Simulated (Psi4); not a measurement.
**Single-point calculation, with input and output: AlPNH₄OF (charge +1)**

System: AlPNH₄OF, charge +1, multiplicity 2.
Method: MN15/cc-pVTZ, UKS (Psi4 1.11).

The geometry is that of the parent species in another charge or spin state. The geometry comes from this level: PBE0-D4/def2-TZVP.

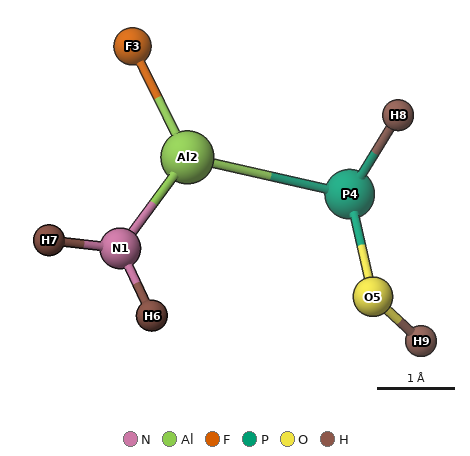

*The structure (ball-and-stick view, seen at a tilt; atoms are numbered from 1 in the order of the input). Sticks mark near contacts.*

Bond lengths as drawn: Al–F 1.65 Å, Al–N 1.75 Å, Al–P 2.33 Å, H–N 1.01 Å, H–O 0.96 Å, H–P 1.43 Å and O–P 1.68 Å.

## Input (job.py)
```python
import psi4

psi4.set_memory('1600 MB')
psi4.set_num_threads(1)
psi4.set_output_file('psi4.out', False)

geom = psi4.geometry("""
1 2
N      2.81418014     1.89841886    -0.35111111
Al     1.66749433    -1.08262410     0.53894989
F      3.60049519    -3.16982660     1.82547544
P     -2.49954075    -2.26030142    -0.29933262
O     -3.57139340     0.66348284    -0.89100587
H      1.68922618     3.25543119    -1.06939601
H      4.59524702     2.53015431    -0.13681617
H     -3.10519797    -2.47591917     2.32493005
H     -5.02308101     0.55368975    -1.97400791
units au
symmetry c1
""")

options = {'reference': 'uks', 'puream': True, 'scf_type': 'df', 'dft_radial_points': 99, 'dft_spherical_points': 590, 'maxiter': 100}
psi4.set_options(options)

E = psi4.energy("mn15/cc-pVTZ")
print(f'total energy {E:.8f} hartree = {E * 27.211386:.5f} eV')
```

Hardware: 1 thread of Intel Xeon (Emerald Rapids), 12 GiB of memory available, shared host.

Command:
```bash
python job.py
```

## The program's output
```
Psi4 1.11 release

   => Loading Basis Set <=

    Name: CC-PVTZ
    Role: ORBITAL
    Keyword: BASIS

         ---------------------------------------------------------
                                   SCF
                              UKS Reference
                        1 Threads,   1525 MiB Core
         ---------------------------------------------------------

  ==> Geometry <==

    Molecular point group: c1
    Full point group: C1

    Geometry (in Bohr), charge = 1, multiplicity = 2:

       Center              X                  Y                   Z               Mass
    ------------   -----------------  -----------------  -----------------  -----------------
         N            2.666411119737     2.964824667418    -0.530608683828    14.003074004430
         AL           1.519725309737    -0.016218292582     0.359452316172    26.981538530000
         F            3.452726169737    -2.103420792582     1.645977866172    18.998403162730
         P           -2.647309770263    -1.193895612582    -0.478830193828    30.973761998420
         O           -3.719162420263     1.729888647418    -1.070503443828    15.994914619570
         H            1.541457159737     4.321836997418    -1.248893583828     1.007825032230
         H            4.447477999737     3.596560117418    -0.316313743828     1.007825032230
         H           -3.252966990263    -1.409513362582     2.145432476172     1.007825032230
         H           -5.170850030263     1.620095557418    -2.153505483828     1.007825032230

  Running in c1 symmetry.

  Rotational constants: A =      0.15947  B =      0.06338  C =      0.04603 [cm^-1]
  Rotational constants: A =   4780.81218  B =   1900.20668  C =   1379.81083 [MHz]
  Nuclear repulsion =  276.151258116467432

  Charge       = 1
  Multiplicity = 2
  Electrons    = 55
  Nalpha       = 28
  Nbeta        = 27

  ==> Algorithm <==

  SCF Algorithm Type is DF.
  DIIS enabled.
  MOM disabled.
  Fractional occupation disabled.
  Guess Type is SAD.
  Energy threshold   = 1.00e-06
  Density threshold  = 1.00e-06
  Integral threshold = 1.00e-12

  ==> Primary Basis <==

  Basis Set: CC-PVTZ
    Blend: CC-PVTZ
    Number of shells: 78
    Number of basis functions: 214
    Number of Cartesian functions: 243
    Spherical Harmonics?: true
    Max angular momentum: 3

  ==> DFT Potential <==

   => LibXC <=

    Version 7.1.2

   => Composite Functional: MN15 <=

   MN15 Hybrid Meta-GGA Exchange-Correlation Functional

    Deriv               =              1
    GGA                 =           TRUE
    Meta                =           TRUE

    Exchange Hybrid     =           TRUE
    MP2 Hybrid          =          FALSE

   => Exchange Functionals <=

    1.0000   XC_HYB_MGGA_X_MN15

   => Exact (HF) Exchange <=

    0.4400               HF

   => Correlation Functionals <=

    1.0000   XC_MGGA_C_MN15

   => LibXC Density Thresholds  <==

    XC_MGGA_C_MN15:  1.00E-15
    XC_HYB_MGGA_X_MN15:  1.00E-15

   => Molecular Quadrature <=

    Radial Scheme          =       TREUTLER
    Pruning Scheme         =           NONE
    Nuclear Scheme         =       TREUTLER

    Blocking Scheme        =         OCTREE
    BS radius alpha        =              1
    Pruning alpha          =              1
    Radial Points          =             99
    Spherical Points       =            590
    Total Points           =         500800
    Total Blocks           =           3546
    Max Points             =            256
    Max Functions          =            198
    Weights Tolerance      =       1.00E-15

   => Loading Basis Set <=

    Name: (CC-PVTZ AUX)
    Role: JKFIT
    Keyword: DF_BASIS_SCF

  ==> Integral Setup <==

  DFHelper Memory: AOs need 0.198 GiB; user supplied 0.198 GiB.
  SCF_SUBTYPE=INCORE selected. In-core MEM_DF algorithm will be used.
  Using in-core AOs.

  ==> MemDFJK: Density-Fitted J/K Matrices <==

    J tasked:                   Yes
    K tasked:                   Yes
    wK tasked:                   No
    Memory [MiB]:               202
    Algorithm:                 Core
    Schwarz Cutoff:           1E-12
    Mask sparsity (%):       9.0925
    Fitting Condition:        1E-10

   => Auxiliary Basis Set <=

  Basis Set: (CC-PVTZ AUX)
    Blend: CC-PVTZ-JKFIT
    Number of shells: 189
    Number of basis functions: 599
    Number of Cartesian functions: 718
    Spherical Harmonics?: true
    Max angular momentum: 4

  Cached 16.7% of DFT collocation blocks in 0.862 [GiB].

  Minimum eigenvalue in the overlap matrix is 1.4298089483E-03.
  Reciprocal condition number of the overlap matrix is 2.3450189907E-04.
    Using symmetric orthogonalization.

  ==> Pre-Iterations <==

  SCF Guess: Superposition of Atomic Densities via on-the-fly atomic UHF (no occupation information).

   -------------------------
    Irrep   Nso     Nmo
   -------------------------
     A        214     214
   -------------------------
    Total     214     214
   -------------------------

  ==> Iterations <==

                           Total Energy        Delta E     RMS |[F,P]|

   @DF-UKS iter SAD:  -814.83657401922585   -8.14837e+02   0.00000e+00
   @DF-UKS iter   1:  -815.01580070363570   -1.79227e-01   5.18090e-03 ADIIS/DIIS
   @DF-UKS iter   2:  -813.61764422273734    1.39816e+00   8.78626e-03 ADIIS/DIIS
   @DF-UKS iter   3:  -815.43041973692368   -1.81278e+00   1.30833e-03 ADIIS/DIIS
   @DF-UKS iter   4:  -815.47488668226254   -4.44669e-02   6.45505e-04 ADIIS/DIIS
   @DF-UKS iter   5:  -815.47987369431110   -4.98701e-03   2.58115e-04 ADIIS/DIIS
   @DF-UKS iter   6:  -815.48099808855818   -1.12439e-03   8.44506e-05 DIIS
   @DF-UKS iter   7:  -815.48119668713332   -1.98599e-04   2.87814e-05 DIIS
   @DF-UKS iter   8:  -815.48125062399004   -5.39369e-05   1.96640e-05 DIIS
   @DF-UKS iter   9:  -815.48128430641952   -3.36824e-05   1.26261e-05 DIIS
   @DF-UKS iter  10:  -815.48130686575848   -2.25593e-05   8.01905e-06 DIIS
   @DF-UKS iter  11:  -815.48131996608925   -1.31003e-05   4.50882e-06 DIIS
   @DF-UKS iter  12:  -815.48132392136642   -3.95528e-06   3.31427e-06 DIIS
   @DF-UKS iter  13:  -815.48132598306438   -2.06170e-06   1.31982e-06 DIIS
   @DF-UKS iter  14:  -815.48132652849893   -5.45435e-07   5.37543e-07 DIIS
  Energy and wave function converged.

  ==> Post-Iterations <==

   Electrons on quadrature grid:
      Nalpha   =   27.9999997410 ; deviation = -2.590e-07
      Nbeta    =   26.9999996704 ; deviation = -3.296e-07
      Ntotal   =   54.9999994114 ; deviation = -5.886e-07

   @Spin Contamination Metric:   5.551520502E-03
   @S^2 Expected:                7.500000000E-01
   @S^2 Observed:                7.555515205E-01
   @S   Expected:                5.000000000E-01
   @S   Observed:                5.000000000E-01

    Orbital Energies [Eh]
    ---------------------

    Alpha Occupied:

       1A    -76.481703     2A    -55.521098     3A    -24.416832
       4A    -19.090958     5A    -14.260969     6A     -6.695692
       7A     -5.061386     8A     -5.058067     9A     -5.051870
      10A     -4.280107    11A     -2.970570    12A     -2.967244
      13A     -2.962522    14A     -1.342809    15A     -1.308691
      16A     -1.050797    17A     -0.927348    18A     -0.778671
      19A     -0.709679    20A     -0.701307    21A     -0.693660
      22A     -0.664293    23A     -0.638901    24A     -0.627120
      25A     -0.618780    26A     -0.577248    27A     -0.553700
      28A     -0.491875

    Alpha Virtual:

      29A     -0.239619    30A     -0.200520    31A     -0.174361
      32A     -0.150127    33A     -0.079880    34A     -0.073923
      35A     -0.057018    36A     -0.013123    37A      0.001292
      38A      0.011577    39A      0.027138    40A      0.039592
      41A      0.054495    42A      0.067390    43A      0.081570
      44A      0.094280    45A      0.116233    46A      0.143935
      47A      0.165184    48A      0.175467    49A      0.209844
      50A      0.234885    51A      0.246554    52A      0.259768
      53A      0.268892    54A      0.290768    55A      0.322605
      56A      0.359186    57A      0.392616    58A      0.402517
      59A      0.424977    60A      0.441255    61A      0.454089
      62A      0.472047    63A      0.478738    64A      0.487063
      65A      0.500466    66A      0.527090    67A      0.540157
      68A      0.553774    69A      0.565268    70A      0.585180
      71A      0.594391    72A      0.639262    73A      0.655330
      74A      0.674191    75A      0.686577    76A      0.707088
      77A      0.716302    78A      0.725851    79A      0.764469
      80A      0.780532    81A      0.813100    82A      0.848351
      83A      0.868813    84A      0.901509    85A      0.932822
      86A      0.934758    87A      0.952132    88A      0.984460
      89A      1.016432    90A      1.034946    91A      1.039058
      92A      1.070645    93A      1.082088    94A      1.121650
      95A      1.153480    96A      1.167880    97A      1.191391
      98A      1.221250    99A      1.228735   100A      1.271205
     101A      1.300271   102A      1.318972   103A      1.337780
     104A      1.378138   105A      1.396538   106A      1.421302
     107A      1.464695   108A      1.492220   109A      1.571111
     110A      1.617815   111A      1.637961   112A      1.646052
     113A      1.718340   114A      1.760143   115A      1.806578
     116A      1.849480   117A      1.850691   118A      1.898177
     119A      1.924316   120A      1.955364   121A      1.977595
     122A      2.012084   123A      2.151155   124A      2.225855
     125A      2.243816   126A      2.311152   127A      2.344782
     128A      2.412639   129A      2.431212   130A      2.524739
     131A      2.599003   132A      2.712119   133A      2.737502
     134A      2.919699   135A      2.964389   136A      2.973182
     137A      2.976862   138A      3.014595   139A      3.036116
     140A      3.048586   141A      3.069342   142A      3.106538
     143A      3.188323   144A      3.205957   145A      3.232586
     146A      3.273305   147A      3.325418   148A      3.340765
     149A      3.379398   150A      3.470196   151A      3.491559
     152A      3.509706   153A      3.515259   154A      3.563164
     155A      3.668681   156A      3.695647   157A      3.726839
     158A      3.735696   159A      3.749138   160A      3.814356
     161A      3.865894   162A      3.872764   163A      3.885404
     164A      3.891503   165A      3.938366   166A      4.014482
     167A      4.089941   168A      4.108477   169A      4.186166
     170A      4.260987   171A      4.294254   172A      4.404032
     173A      4.452686   174A      4.498113   175A      4.560240
     176A      4.632256   177A      4.693633   178A      4.751059
     179A      4.844331   180A      4.922084   181A      4.980885
     182A      5.098197   183A      5.114847   184A      5.168796
     185A      5.261321   186A      5.345071   187A      5.354842
     188A      5.404015   189A      5.557248   190A      5.748403
     191A      6.026225   192A      6.138505   193A      6.158433
     194A      6.180256   195A      6.282561   196A      6.288107
     197A      6.532767   198A      6.583362   199A      6.606914
     200A      6.612873   201A      6.614325   202A      6.618647
     203A      6.622976   204A      6.634220   205A      6.641866
     206A      6.818599   207A      8.001139   208A      8.029714
     209A      8.193567   210A      8.282804   211A      8.331236
     212A     10.613054   213A     10.838745   214A     11.326442

    Beta Occupied:

       1A    -76.478549     2A    -55.520875     3A    -24.416501
       4A    -19.088766     5A    -14.259913     6A     -6.692874
       7A     -5.057434     8A     -5.054061     9A     -5.050730
      10A     -4.279847    11A     -2.970493    12A     -2.966457
      13A     -2.962422    14A     -1.342197    15A     -1.303296
      16A     -1.046966    17A     -0.907372    18A     -0.763282
      19A     -0.698983    20A     -0.691081    21A     -0.687842
      22A     -0.656831    23A     -0.635529    24A     -0.626755
      25A     -0.615206    26A     -0.564847    27A     -0.482990

    Beta Virtual:

      28A     -0.389782    29A     -0.220905    30A     -0.181758
      31A     -0.167199    32A     -0.130573    33A     -0.070523
      34A     -0.060446    35A     -0.049812    36A     -0.001293
      37A      0.009359    38A      0.017267    39A      0.043074
      40A      0.046247    41A      0.060128    42A      0.081630
      43A      0.084479    44A      0.112532    45A      0.123164
      46A      0.157451    47A      0.171202    48A      0.184665
      49A      0.225910    50A      0.251593    51A      0.259532
      52A      0.269757    53A      0.280462    54A      0.307738
      55A      0.339020    56A      0.363805    57A      0.399290
      58A      0.405499    59A      0.437320    60A      0.446372
      61A      0.464875    62A      0.476594    63A      0.484326
      64A      0.500078    65A      0.515120    66A      0.536825
      67A      0.544436    68A      0.559475    69A      0.571708
      70A      0.597648    71A      0.604981    72A      0.644438
      73A      0.666480    74A      0.679860    75A      0.706710
      76A      0.718718    77A      0.723940    78A      0.738118
      79A      0.771632    80A      0.789872    81A      0.825289
      82A      0.850555    83A      0.881856    84A      0.906975
      85A      0.940321    86A      0.948112    87A      0.963423
      88A      0.993311    89A      1.026926    90A      1.039014
      91A      1.052185    92A      1.084634    93A      1.108869
      94A      1.174473    95A      1.182504    96A      1.194265
      97A      1.228546    98A      1.239024    99A      1.256943
     100A      1.296118   101A      1.332025   102A      1.352528
     103A      1.370675   104A      1.409042   105A      1.436815
     106A      1.445131   107A      1.495720   108A      1.528659
     109A      1.576140   110A      1.638036   111A      1.652939
     112A      1.660535   113A      1.760518   114A      1.811300
     115A      1.827672   116A      1.854907   117A      1.868080
     118A      1.908439   119A      1.941240   120A      1.968768
     121A      1.996912   122A      2.016360   123A      2.151043
     124A      2.239112   125A      2.247602   126A      2.317071
     127A      2.353104   128A      2.416710   129A      2.439763
     130A      2.538212   131A      2.614211   132A      2.714039
     133A      2.743727   134A      2.920338   135A      2.969841
     136A      2.970787   137A      2.979254   138A      3.013294
     139A      3.039283   140A      3.050629   141A      3.073470
     142A      3.110066   143A      3.169883   144A      3.195452
     145A      3.225694   146A      3.233833   147A      3.302649
     148A      3.323288   149A      3.375388   150A      3.469626
     151A      3.491169   152A      3.511109   153A      3.521216
     154A      3.552087   155A      3.663655   156A      3.695810
     157A      3.721967   158A      3.726057   159A      3.746801
     160A      3.798020   161A      3.862727   162A      3.873201
     163A      3.886957   164A      3.890295   165A      3.940588
     166A      4.014654   167A      4.091379   168A      4.111960
     169A      4.183261   170A      4.260787   171A      4.295903
     172A      4.407835   173A      4.453977   174A      4.503054
     175A      4.560614   176A      4.631172   177A      4.694320
     178A      4.753029   179A      4.838660   180A      4.919263
     181A      4.978107   182A      5.096573   183A      5.114193
     184A      5.169354   185A      5.262351   186A      5.340563
     187A      5.349919   188A      5.403539   189A      5.548419
     190A      5.743279   191A      6.031933   192A      6.138932
     193A      6.162835   194A      6.186051   195A      6.284497
     196A      6.290681   197A      6.521198   198A      6.584155
     199A      6.607146   200A      6.613265   201A      6.614613
     202A      6.618618   203A      6.622968   204A      6.634080
     205A      6.642273   206A      6.827401   207A      8.001622
     208A      8.030216   209A      8.193936   210A      8.284422
     211A      8.332166   212A     10.620515   213A     10.839258
     214A     11.325733

    Final Occupation by Irrep:
              A
    DOCC [    27 ]
    SOCC [     1 ]
    NA   [    28 ]
    NB   [    27 ]

  @DF-UKS Final Energy:  -815.48132652849893

   => Energetics <=

    Nuclear Repulsion Energy =            276.1512581164674316
    One-Electron Energy =               -1667.7747404275812642
    Two-Electron Energy =                 615.4400057186545610
    DFT Exchange-Correlation Energy =     -39.2978499360397322
    Empirical Dispersion Energy =           0.0000000000000000
    VV10 Nonlocal Energy =                  0.0000000000000000
    Total Energy =                       -815.4813265284989257

  UHF NO Occupations:
  HONO-2 :   26  A 1.9992874
  HONO-1 :   27  A 1.9985119
  HONO-0 :   28  A 1.0000000
  LUNO+0 :   29  A 0.0014881
  LUNO+1 :   30  A 0.0007126
  LUNO+2 :   31  A 0.0002978
  LUNO+3 :   32  A 0.0001319

Computation Completed

Properties will be evaluated at   0.000000,   0.000000,   0.000000 [a0]

Properties computed using the SCF density matrix

 Multipole Moments:

 ------------------------------------------------------------------------------------
     Multipole            Electronic (a.u.)      Nuclear  (a.u.)        Total (a.u.)
 ------------------------------------------------------------------------------------

 L = 1.  Multiply by 2.5417464519 to convert [e a0] to [Debye]
 Dipole X            :          0.3789810           -2.4019854           -2.0230044
 Dipole Y            :         -5.4140269            5.6718020            0.2577752
 Dipole Z            :          0.7629770           -1.5473407           -0.7843637
 Magnitude           :                                                    2.1849991

 ------------------------------------------------------------------------------------

	total time  =        118 seconds =       1.97 minutes
```

## Results in brief

- outcome: converged
- total energy: −815.481327 hartree
- basis functions: 214
- ⟨S²⟩: 0.756
- wall time: 2 min
- peak memory: 1.4 GiB
